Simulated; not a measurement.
# Tl2Pb: one candidate structure

Where does Tl2Pb go from the start given, Li2Pt type (P6/mmm, No. 191)?

Computed with an electronic-structure code (DFT PBE, scalar-relativistic, plane waves, PAW, unless a step's input says otherwise).

## Step 1: The structure to begin with

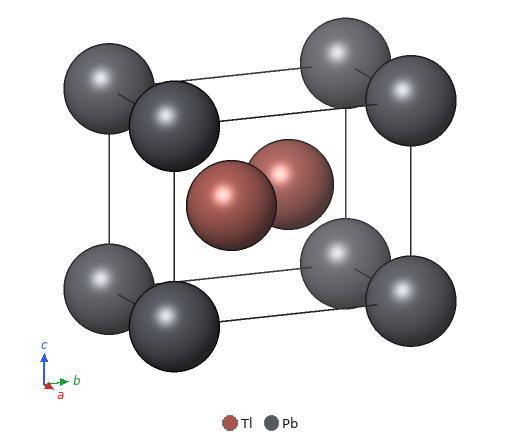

Start, viewed slightly off an axis; thallium brown, lead dark grey. Atoms on the faces are drawn again on the opposite ones.

As a file:

```cif
data_structure
_symmetry_space_group_name_H-M 'P6/mmm'
_symmetry_Int_Tables_number 191
_cell_length_a 5.4683
_cell_length_b 5.4683
_cell_length_c 3.4761
_cell_angle_alpha 90.000
_cell_angle_beta 90.000
_cell_angle_gamma 120.000
_cell_volume 90.02
loop_
_atom_site_label
_atom_site_type_symbol
_atom_site_symmetry_multiplicity
_atom_site_Wyckoff_symbol
_atom_site_fract_x
_atom_site_fract_y
_atom_site_fract_z
_atom_site_occupancy
Tl1 Tl 2 d 0.33333 0.66667 0.50000 1
Pb1 Pb 1 a 0.00000 0.00000 0.00000 1
```

## Step 2: Quick check of gap, pressure and forces

input.yaml

```yaml
crystal:
  lattice:
    - [5.4682623797, 0.0, 0.0]
    - [-2.7341311898, 4.7356541355, 0.0]
    - [0.0, 0.0, 3.4761227222]
  atoms:
    - { symbol: Tl, position: [0.3333333333, 0.6666666667, 0.5] }
    - { symbol: Tl, position: [0.6666666667, 0.3333333333, 0.5] }
    - { symbol: Pb, position: [0.0, 0.0, 0.0] }
basis:
  ecutwfc: 420
kpoints:
  mp_grid: { grid: [6, 6, 6] }
hamiltonian:
  xc: pbe
scf:
  occupations: { method: gaussian, width: 0.1 }
  lower_state_search: "off"
output:
  forces: true
  stress: true
  eigenvalues: true
```

Run with:

```console
$ dft run input.yaml --threads 1 --pin off --max-ram 2560MiB --backend cpu --events-out ev --progress --plain --runs-dir out
```

Standard output, shortened:

```text
[...]
SCF converged after 7 iterations
Free energy (F): -34794.525613 eV
[...]
E sigma→0 (E₀):  -34794.517253 eV
Entropy (-TS):   -0.016720 eV (-5.573 meV/atom)
Fermi energy:    10.335468 eV
[...]
--- Forces (eV/Å), atoms counted from 1 ---
  atom   1  Tl    -0.00000000     0.00000000     0.00000000
  atom   2  Tl     0.00000000     0.00000000    -0.00000000
  atom   3  Pb     0.00000000     0.00000000     0.00000000
[...]
--- Stress (GPa, compression-positive) ---
        2.526963      -0.000000       0.000000
       -0.000000       2.526963       0.000000
        0.000000       0.000000       1.261455
  P = ⅓ Tr σ = 2.1051 GPa (21.051 kbar)
--- Band table (eV; the first three rows and the last of 28) ---
  k-point 0: bands = ["-6.8775", "-6.7404", "-6.7404", "-6.6869", "-6.6869", "-1.6860", "-1.4257", "-1.4257", "-1.3342", "-1.2519", "-1.2519", "-1.2349", "-1.2349", "-1.0260", "-1.0260", "-0.4026", "4.1716", "6.2684", "9.1096", "9.1096", "9.6494", "9.6494", "13.4730", "17.5164"]
[...]
```

Wall time 6.5 s (1 thread of Arm Neoverse N1, shared host); peak memory 0.36 GiB.

Read-out: pressure 2.1 GPa, largest force 0.00 eV/Å, gap on this mesh none (metal). By this gap the next run takes a mesh of 12×12×14.

(Continued in part 2 of 2.)
